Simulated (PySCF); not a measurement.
Consider C$_{3}$H$_{3}$O$_{2}$ (SMILES O=C/C=C/[O-]) (charge −1).

Input

```
{"job": {"kind": "sp", "xc": "wB97X", "basis": "ma-def2-TZVP", "d3": "d3bj", "grid": 2}, "charge": -1, "multiplicity": 1}
O      2.376510    -0.259613     0.220750
C      1.161649    -0.420331     0.390429
C      0.092082     0.347734    -0.130413
C     -1.268843     0.064311     0.137606
O     -1.769367    -0.837826     0.819644
H      0.802475    -1.271402     1.034678
H      0.332004     1.204465    -0.771480
H     -1.970938     0.800835    -0.370495
```

Run with:

```sh
OMP_NUM_THREADS=1 python redox_run.py task.json out
```

Geometry: PBE0-D3(BJ)/def2-SVP.

The calculation used PySCF, DFT single point, gas phase, functional wB97X.

Predict the electron density and electron localisation function between the atoms.

Answer. C–O (1.24 Å): ρ is about 3.1 e/Å³ halfway; the ELF peaks at about 0.85 between the atoms; a short, strongly polar bond.
C–C (1.42 Å): ρ is about 2.1 e/Å³ halfway; the ELF peaks at about 0.95 between the atoms: localised, covalent bonding.
C–H (1.10 Å): ρ is about 1.9 e/Å³ halfway; the ELF climbs to about 1 towards the hydrogen, as it does in any bond to H: an ordinary covalent bond to hydrogen.

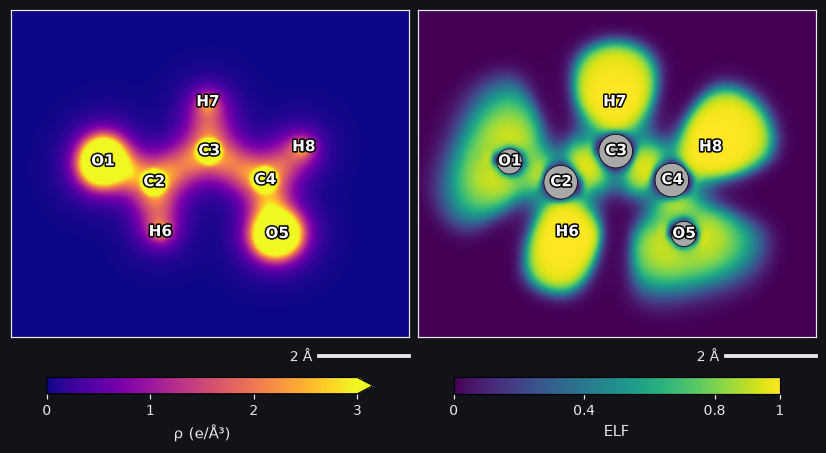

Computed electron density and electron localisation function on the molecular plane, in this order. Grey discs cover the atomic cores in the ELF map. 

Time and hardware: the PySCF run behind this (8 atoms in its input) needed 9.5 s of wall time on one thread of Arm Neoverse V1, with a peak memory of 0.61 GiB. The host was shared, so the time is rough.
